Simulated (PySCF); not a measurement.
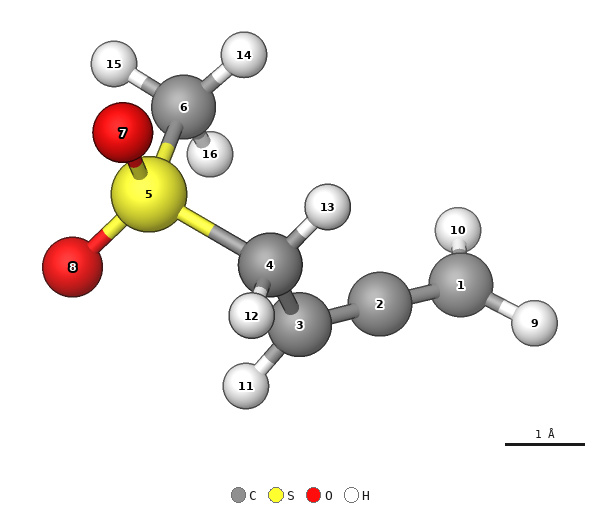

The structure (ball-and-stick view, seen at a tilt; atoms are numbered from 1 in the order of the input). Bond lengths as drawn: C–C 1.29 to 1.48 Å, C–H 1.08 to 1.09 Å, C–S 1.82 to 1.83 Å and O–S 1.44 Å.

# Excited-state calculation of C5H8O2S

The run: excited-state calculation of C5H8O2S, SMILES C=C=CCS(C)(=O)=O. Method and program: TDA HF/pcSseg-1, vertical, gas phase, core orbitals frozen in the response (PySCF 2.14.0).

The geometry comes from this level: GFN2-xTB. It belongs to a series of runs on one base structure; here: HF/pcSseg-1; 3 states, TDA.

The input:
```
{"job": {"kind": "uv", "xc": "HF", "basis": "pcSseg-1", "nstates": 3, "ntriplets": 2, "tda": true}, "charge": 0, "multiplicity": 1}
C      2.715768     0.924027     0.586983
C      1.827453     0.324167    -0.136397
C      0.950456    -0.295130    -0.868934
C     -0.002654    -1.312447    -0.362236
S     -1.691881    -0.602374    -0.438408
C     -1.616427     0.828566     0.676904
O     -2.612025    -1.562116     0.108185
O     -1.933302    -0.125617    -1.771837
H      3.722332     0.548838     0.680863
H      2.495512     1.835749     1.119528
H      0.835099    -0.038656    -1.913686
H     -0.040167    -2.195028    -0.996826
H      0.171513    -1.595851     0.671216
H     -1.384953     0.471243     1.671307
H     -2.589362     1.303092     0.657872
H     -0.854960     1.500482     0.304053
```

The first line tells a small driver script what to run in PySCF; the rest is the geometry in Å.

Hardware: 1 CPU thread, shared host.

Launch command:
```bash
OMP_NUM_THREADS=1 python <driver script> task.json out
```

Log:
```
final grid: 133184 points
cycle   1  E = -740.7780286425  dE =  2.535e+00  |g| = 1.030e+00  |ddm| = 3.859e+00
cycle   2  E = -740.9122352097  dE = -1.342e-01  |g| = 7.750e-01  |ddm| = 1.514e+00
cycle   3  E = -741.0222179440  dE = -1.100e-01  |g| = 8.794e-02  |ddm| = 6.222e-01
cycle   4  E = -741.0248714460  dE = -2.654e-03  |g| = 1.851e-02  |ddm| = 1.429e-01
cycle   5  E = -741.0249838062  dE = -1.124e-04  |g| = 5.671e-03  |ddm| = 2.773e-02
cycle   6  E = -741.0249955781  dE = -1.177e-05  |g| = 1.936e-03  |ddm| = 7.580e-03
cycle   7  E = -741.0249975793  dE = -2.001e-06  |g| = 7.147e-04  |ddm| = 3.336e-03
cycle   8  E = -741.0249978735  dE = -2.942e-07  |g| = 2.767e-04  |ddm| = 1.346e-03
cycle   9  E = -741.0249979219  dE = -4.840e-08  |g| = 1.110e-04  |ddm| = 5.842e-04
cycle  10  E = -741.0249979275  dE = -5.593e-09  |g| = 2.791e-05  |ddm| = 1.987e-04
cycle  11  E = -741.0249979279  dE = -3.920e-10  |g| = 6.019e-06  |ddm| = 6.285e-05
converged SCF energy = -741.0249979279

Static polarisability (au): isotropic 74.671, principal 54.500 61.784 107.729

Singlet excitations
state   eV       nm        f      main configurations
  1   6.4462    192.3   0.00221   H-1->L+1 0.21, H-1->L 0.19, H->L 0.19
  2   6.8093    182.1   0.00004   H-1->L 0.40, H->L+1 0.16, H->L+2 0.14
  3   8.0386    154.2   0.78059   H->L 0.53, H->L+1 0.30

Triplet excitations (Tamm-Dancoff, eV): 4.0006 4.3986
```

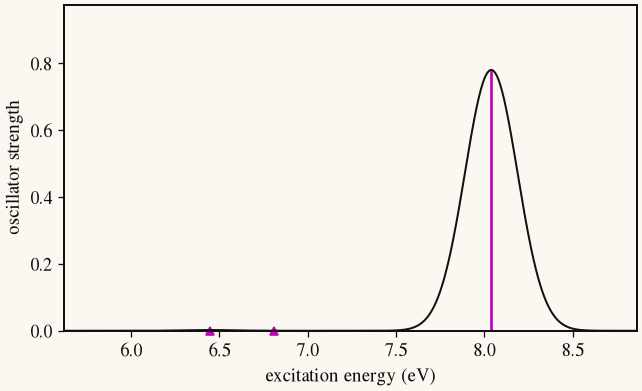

Computed excitations as sticks (degenerate states added up, dark ones marked on the axis), with a Gaussian envelope of 0.35 eV full width at half maximum, scaled to the tallest. Of the 3 states the lowest lies at 6.45 eV (f = 0.002); the strongest line is at 8.04 eV, or 154 nm (f = 0.781).

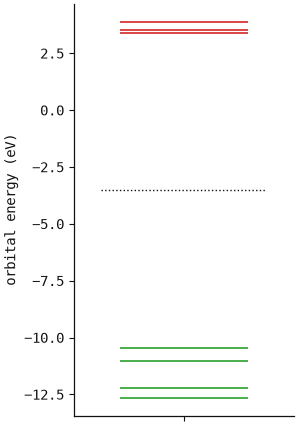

Orbital energies near the frontier; the dotted line parts filled from empty levels, and levels within 0.02 eV of each other stand side by side. Highest filled −10.48 eV, lowest empty 3.41 eV, 13.89 eV apart.

Summary:

```tsv
quantity	value
outcome	converged
total energy	−741.024998 hartree
HOMO	−10.48 eV
LUMO	3.41 eV
dipole moment	5.73 D
mean polarisability	74.67 a.u.
lowest singlet excitation	6.45 eV
wall time	7.7 s
peak memory	0.83 GiB
```

Remarks:

Settings chosen away from the usual ones: HF/pcSseg-1; 3 states, TDA.

Hardware used: one thread of Arm Neoverse V2. The machine was shared with other jobs.
